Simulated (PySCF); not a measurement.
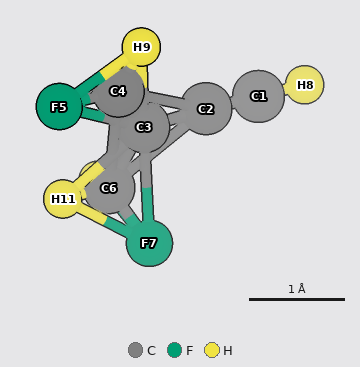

The structure (ball-and-stick view, seen at a tilt; atoms are numbered from 1 in the order of the input). Bond lengths as drawn: C–C 0.63 to 1.38 Å, C–F 0.71 to 1.25 Å, C–H 0.55 to 1.19 Å and F–H 1.05 to 1.07 Å.

# C$_{5}$H$_{4}$F$_{2}$: spin–spin coupling calculation

C$_{5}$H$_{4}$F$_{2}$, computed with PBE0/aug-pcSseg-1 indirect spin-spin coupling, non-relativistic, gas phase (PySCF 2.14.0).

The run did not end well. The geometry comes from this level: GFN2-xTB, altered.

Input
```
{"job": {"kind": "j", "xc": "PBE0", "basis": "aug-pcSseg-1", "scf": {"conv": 1e-15, "max_cycle": 86}}, "charge": 0, "multiplicity": 1}
C      1.238541    -0.409577    -0.009742
C      0.664233    -0.140344    -0.037991
C     -0.032019     0.131974    -0.066865
C     -0.141749     0.826875    -0.102707
F     -0.792817     1.105055    -0.133908
C     -0.626847    -0.398895    -0.054601
F     -0.592277    -0.810534     0.543199
H      1.746368    -0.631779     0.015441
H      0.268869     1.223628    -0.117851
H     -0.587860    -0.760824    -0.506565
H     -1.141572    -0.134167    -0.050030
```

The first line tells a small driver script what to run in PySCF; the rest is the geometry in Å.

Launch command:
```bash
OMP_NUM_THREADS=1 python <driver script> task.json out
```

Output
```
final grid: 100736 points
cycle   1  E = -377.0419052386  dE =  2.468e+01  |g| = 3.749e+00  |ddm| = 3.580e+02
cycle   2  E = -347.4417975528  dE =  2.960e+01  |g| = 9.654e+00  |ddm| = 1.379e+04
cycle   3  E = -378.7465910210  dE = -3.130e+01  |g| = 9.650e-01  |ddm| = 1.381e+04
cycle   4  E = -378.9424296449  dE = -1.958e-01  |g| = 3.199e-01  |ddm| = 5.680e+01
cycle   5  E = -378.9515581605  dE = -9.129e-03  |g| = 1.625e-01  |ddm| = 1.565e+01
cycle   6  E = -378.9549119977  dE = -3.354e-03  |g| = 2.915e-02  |ddm| = 6.059e+00
cycle   7  E = -378.9550219765  dE = -1.100e-04  |g| = 6.532e-03  |ddm| = 1.579e+00
cycle   8  E = -378.9550276328  dE = -5.656e-06  |g| = 2.209e-03  |ddm| = 3.289e-01
cycle   9  E = -378.9550282318  dE = -5.989e-07  |g| = 6.698e-04  |ddm| = 1.107e-01
cycle  10  E = -378.9550282936  dE = -6.184e-08  |g| = 1.337e-04  |ddm| = 4.910e-02
[... 66 cycles left out ...]
cycle  77  E = -378.9550282974  dE = -1.137e-12  |g| = 1.806e-10  |ddm| = 2.604e-07
cycle  78  E = -378.9550282974  dE = -8.299e-12  |g| = 2.108e-10  |ddm| = 1.901e-07
cycle  79  E = -378.9550282974  dE =  4.320e-12  |g| = 2.583e-10  |ddm| = 2.756e-07
cycle  80  E = -378.9550282974  dE =  4.661e-12  |g| = 2.040e-10  |ddm| = 1.162e-07
cycle  81  E = -378.9550282974  dE =  8.640e-12  |g| = 1.848e-10  |ddm| = 2.289e-07
cycle  82  E = -378.9550282974  dE = -1.194e-11  |g| = 1.796e-10  |ddm| = 3.095e-07
cycle  83  E = -378.9550282974  dE = -4.206e-12  |g| = 1.666e-10  |ddm| = 3.986e-07
cycle  84  E = -378.9550282974  dE = -1.933e-12  |g| = 1.862e-10  |ddm| = 2.576e-07
cycle  85  E = -378.9550282974  dE = -3.524e-12  |g| = 2.077e-10  |ddm| = 2.768e-07
cycle  86  E = -378.9550282974  dE =  1.899e-11  |g| = 1.999e-10  |ddm| = 2.675e-07
SCF not converged, last energy = -378.9550282974
```

What the run reported

```csv
quantity,value
outcome,not converged
total energy,−378.955028 hartree
HOMO,−4.79 eV
LUMO,−0.14 eV
dipole moment,2.34 D
hardware,"1 CPU thread, shared host"
wall time,2.8 min
peak memory,0.76 GiB
```

Some settings of this run were drawn to be unusual or wrong. The run did not converge. At least one of its steps failed, so the values that rest on that step are not results.

Hardware: one thread of Arm Neoverse N1. The machine was shared with other jobs.
